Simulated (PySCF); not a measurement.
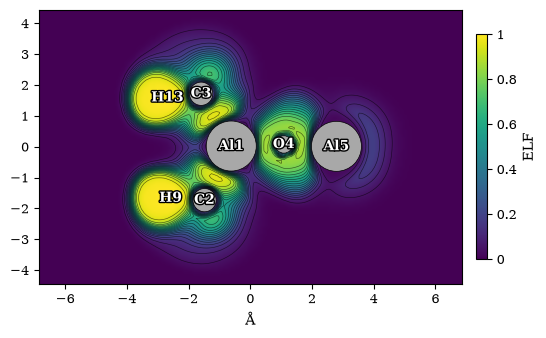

C4H12Al2O. Electron localisation function on the plane of atoms C2, Al1 and O4. Grey discs cover the atomic cores.

Geometry: PBE0-D3(BJ)/def2-SVP.

The calculation used PBE0/pcSseg-1 Al:pcSseg-2, SCF density, gas phase, non-relativistic in PySCF 2.14.0.

```xyz
19

Al    0.5960   -1.5018    0.5343
C     0.8291   -1.6720    2.4690
C     0.9936   -2.9316   -0.7387
O     0.0043   -0.0221   -0.0729
Al   -0.5957    1.4934   -0.5745
C    -2.5329    1.7612   -0.5735
C     0.6999    2.8509   -1.1223
H     1.4855   -0.8769    2.8621
H     1.2613   -2.6408    2.7658
H    -0.1357   -1.5635    2.9940
H     0.0678   -3.3040   -1.2107
H     1.6360   -2.5715   -1.5598
H     1.4937   -3.7940   -0.2701
H    -2.9621    1.5399    0.4186
H    -2.8270    2.7871   -0.8458
H    -3.0254    1.0746   -1.2834
H     0.2347    3.8146   -1.3831
H     1.2759    2.5108   -2.0002
H     1.4382    3.0393   -0.3242
```

What does the map show?

- The plane passes through Al, C, O and H nuclei.
- Al–O (1.71 Å): the ELF peaks at about 0.85 in the valence shell of O, 0.6 Å from its nucleus, and is about 0.45 at the midpoint.
- C–Al (1.96 Å): the ELF peaks at about 0.95 between the atoms: a shared but strongly polarised pair.
- C–H (1.10 Å): the ELF climbs to about 1 towards the hydrogen, as it does in any bond to H (a covalent bond by its length).
- The ELF also peaks beside O4, away from the bonds: lone-pair regions.

The PBE0/pcSseg-1 Al:pcSseg-2 NMR shielding run behind this (19 atoms in its input) took 52 s of wall time on one thread of Arm Neoverse V1, with a peak memory of 1.2 GiB. The host was shared with other jobs, which can slow a run.
